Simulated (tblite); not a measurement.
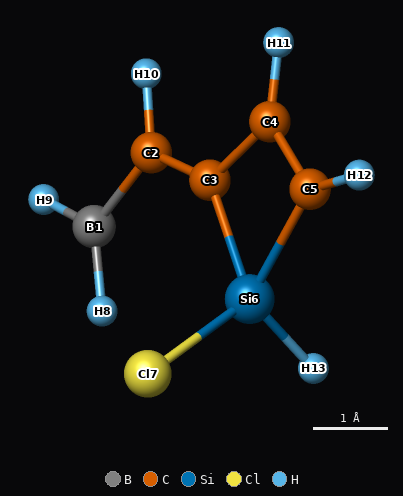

The structure as given in the input (ball-and-stick view, seen at a tilt; atoms are numbered from 1 in the order of the input). Bond lengths as drawn: B–C 1.53 Å, B–H 1.17 Å, Cl–Si 2.01 Å, C–C 1.35 to 1.46 Å, C–H 1.08 to 1.09 Å, C–Si 1.90 to 1.91 Å and H–Si 1.46 Å.

## Run report: C4H6BClSi, frequency calculation

- system: C4H6BClSi
- method: GFN2-xTB harmonic vibrations, gas phase (tblite 0.8.0)

It belongs to a series of runs on one base structure; here: H on Si replaced by Cl.

**Input file**
```
{"job": {"kind": "ir", "xc": "GFN2-xTB", "basis": "xTB"}, "charge": 0, "multiplicity": 1}
B      2.417051     0.260731    -0.388960
C      1.319943    -0.719920     0.031247
C      0.016377    -0.387293     0.066565
C     -1.157771    -1.171566     0.426275
C     -2.180525    -0.301155     0.305804
Si    -1.081430     1.147815    -0.255404
Cl    -0.923990     2.709343     1.002018
H      2.115653     1.347051    -0.708771
H      3.539831    -0.068076    -0.402101
H      1.566382    -1.740050     0.319360
H     -1.171474    -2.210727     0.715635
H     -3.223557    -0.499745     0.489652
H     -1.240879     1.634080    -1.619047
```

The first line tells a small driver script what to run in tblite; the rest is the geometry in Å.

Hardware: 1 CPU thread, shared host.

Launched with:
```bash
OMP_NUM_THREADS=1 python <driver script> task.json out
```

**What the program printed**
```
mode    cm-1     km/mol
  1      73.6      0.67
  2     102.7      1.70
  3     148.7      1.01
  4     178.2      3.39
  5     212.0      2.42
  6     233.2      1.02
  7     397.3      1.31
  8     452.2     14.80
  9     513.2     58.81
 10     529.8     48.65
 11     566.3     32.53
 12     619.6     63.54
 13     667.7    258.52
 14     765.2     77.35
 15     780.1     75.67
 16     811.8     28.24
 17     850.1     31.13
 18     868.0     62.13
 19     903.9     37.87
 20    1030.4     10.80
 21    1057.8     11.71
 22    1087.5      2.73
 23    1205.1     79.29
 24    1248.2      3.29
 25    1290.6     50.55
 26    1528.5     14.49
 27    1631.4    105.75
 28    2291.5    241.76
 29    2618.9    121.71
 30    2657.4    198.24
 31    2983.4     80.96
 32    3075.9     36.01
 33    3094.6     66.72
```

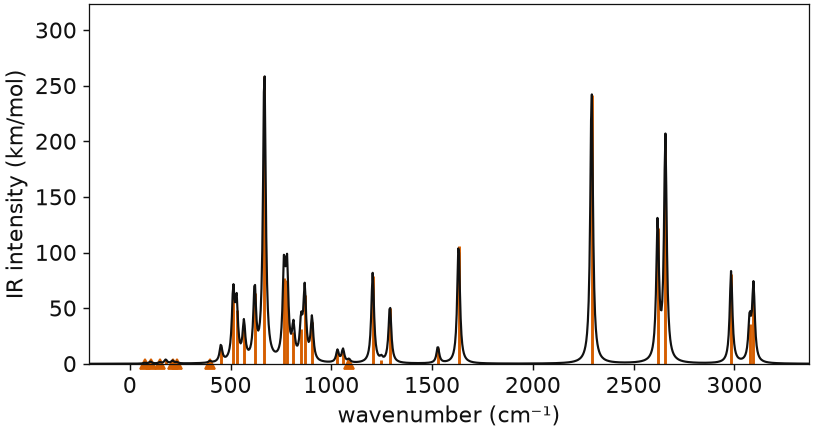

Harmonic infrared spectrum, unscaled: sticks (degenerate modes added up, dark ones marked on the axis) with a Lorentzian envelope of 16 cm⁻¹ full width, scaled to the tallest stick. 33 modes from 74 to 3095 cm⁻¹, none imaginary. The strongest line is at 668 cm⁻¹ (259 km/mol).

**Summary**

| quantity | value |
| --- | --- |
| outcome | converged |
| total energy | −519.1325 eV |
| zero-point energy | 52.1430 kcal/mol |
| wall time | 0.54 s |
| peak memory | 0.18 GiB |

Hardware used: one thread of AMD EPYC 7B13. The machine was shared with other jobs.
